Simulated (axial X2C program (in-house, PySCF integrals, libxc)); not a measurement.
**CuO⁻: relativistic diatomic calculation**

CuO⁻. The reference is closed-shell CuO⁻; the roots are vertical excitation energies. The distance is the PBE0 minimum at charge −1. Computed at this level: EOM-EE-CCSD, two-component X2C with atomic mean-field Coulomb and Gaunt terms, Cu dyall-acv3z, O dyall-av3z (cores contracted) (axial X2C program (in-house, PySCF integrals, libxc)).

**The input**
```
{"zs": [29, 8], "q": -1, "bas": ["dyall-acv3z", "dyall-av3z"], "r0": 1.72, "eom": "ee", "thr": -2.0, "nmax": 88}
```

The line is the task of a batch: nuclear charges, charge, bases, a first guess of the distance and further settings. This report covers the levels named above. The log is that of the reference distance 1.672 Å.

Hardware: 1 thread of Intel Xeon @ 2.90GHz (Ice Lake), 16 GiB of memory available, shared host.

The run was one of a batch that the task file lists, launched with:
```bash
python <driver script> task.json out
```

**Output**
```
two-component X2C + atomic mean field  HF
basis functions 175  fitting functions 933  grid points 5073
iter        total energy     max residual
   1      -1720.214750079     3.76e+00
   2      -1727.293018823     1.18e-01
   3      -1722.346319177     4.55e-01
   4      -1727.413332510     8.76e-02
   5      -1727.526353243     2.85e-02
   6      -1727.540899184     9.34e-03
   7      -1727.542908924     3.97e-03
   8      -1727.543470947     2.32e-03
   9      -1727.543956986     1.82e-03
  10      -1727.544401770     1.21e-03
  11      -1727.544583732     2.56e-04
  12      -1727.544596739     2.07e-04
  13      -1727.544598440     1.79e-04
  14      -1727.544600213     1.52e-04
  15      -1727.544602264     1.09e-04
  16      -1727.544604203     6.16e-05
  17      -1727.544605282     3.02e-05
  18      -1727.544605687     1.02e-05
  19      -1727.544605710     4.84e-06
  20      -1727.544605711     1.76e-06
converged
one-electron -2565.10027187  Coulomb 839.42794415  exact exchange -74.78577536  xc functional 0.00000000  nuclear repulsion 73.42650295  atomic mean-field constant -0.51300558
correlated 18  virtual 278  natural virtual 84  E(MP2) -0.921694760  MP2 remainder -0.170137675
iter   CCSD correlation   residual
   1     -0.564002514   5.11e-01
   2     -0.628506750   4.99e-01
   3     -0.639773991   9.88e-02
   4     -0.643036517   4.85e-02
   5     -0.643204677   3.26e-02
   6     -0.643175980   1.67e-02
   7     -0.643262497   1.05e-02
   8     -0.643369820   6.41e-03
   9     -0.642841551   4.36e-03
  10     -0.643019412   3.22e-03
  11     -0.643029880   1.89e-03
  12     -0.642968570   1.52e-03
  13     -0.642989555   1.08e-03
  14     -0.642987001   8.78e-04
  15     -0.642980118   7.08e-04
  16     -0.642983030   5.95e-04
  17     -0.642988609   5.22e-04
  18     -0.642976939   4.64e-04
  19     -0.642979657   4.09e-04
  20     -0.642981002   3.67e-04
  21     -0.642975236   3.13e-04
  22     -0.642974810   2.40e-04
  23     -0.642977086   1.89e-04
  24     -0.642975515   1.39e-04
  25     -0.642973337   1.02e-04
  26     -0.642974974   7.83e-05
  27     -0.642974283   6.40e-05
  28     -0.642973297   5.34e-05
  29     -0.642973152   4.30e-05
  30     -0.642973272   3.46e-05
  31     -0.642972696   3.03e-05
  32     -0.642972630   2.67e-05
  33     -0.642972864   2.46e-05
  34     -0.642972580   2.28e-05
  35     -0.642972596   2.13e-05
  36     -0.642972815   1.94e-05
  37     -0.642972739   1.70e-05
  38     -0.642972545   1.42e-05
  39     -0.642972731   1.21e-05
  40     -0.642972637   9.74e-06
  41     -0.642972385   7.94e-06
  42     -0.642972460   6.32e-06
  43     -0.642972409   4.99e-06
  44     -0.642972312   3.95e-06
  45     -0.642972313   3.17e-06
(T) -0.03168965546990536  T1 0.0749  D1 0.1503  max T2 0.054
EOM-EE-CCSD roots
2*Omega      energy/Eh   energy/eV  one-particle weight
    0       0.01881883      0.5121      0.915
    0       0.01941189      0.5282      0.913
    0       0.03595182      0.9783      0.953
    0       0.07079179      1.9263      0.903  not converged
    0       0.07604443      2.0693      0.898  not converged
    2       0.01798080      0.4893      0.914
    2       0.03165006      0.8612      0.911
    2       0.03673031      0.9995      0.941
    2       0.07606358      2.0698      0.898  not converged
    4       0.01727453      0.4701      0.914
    4       0.07675896      2.0887      0.897  not converged
    4       0.07796376      2.1215      0.897  not converged
    6       0.07653614      2.0827      0.897
```

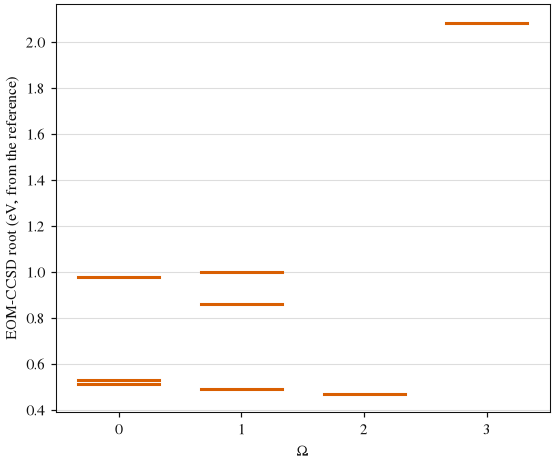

*EOM-CCSD roots by Ω at 1.67 Å.*

The lowest has Ω = 2 and lies at 0.470 eV, with one-particle weight 0.91.

**Summary**

| quantity | value |
| --- | --- |
| outcome | converged |
| HF energy of the reference CuO⁻ | −1727.54461 hartree |
| MP2 energy of the reference CuO⁻ | −1728.46630 hartree |
| CCSD energy of the reference CuO⁻ (with the MP2 share of the virtual spinors left out of the coupled-cluster step) | −1728.35772 hartree |
| CCSD(T) energy of the reference CuO⁻ | −1728.38941 hartree |
| T1 diagnostic (spinor form; for a closed shell √2 times the usual value) | 0.075 |
| wall time | 2.7 min |
| peak memory | 1.1 GiB |

**Remarks**

Limits: some roots did not converge.
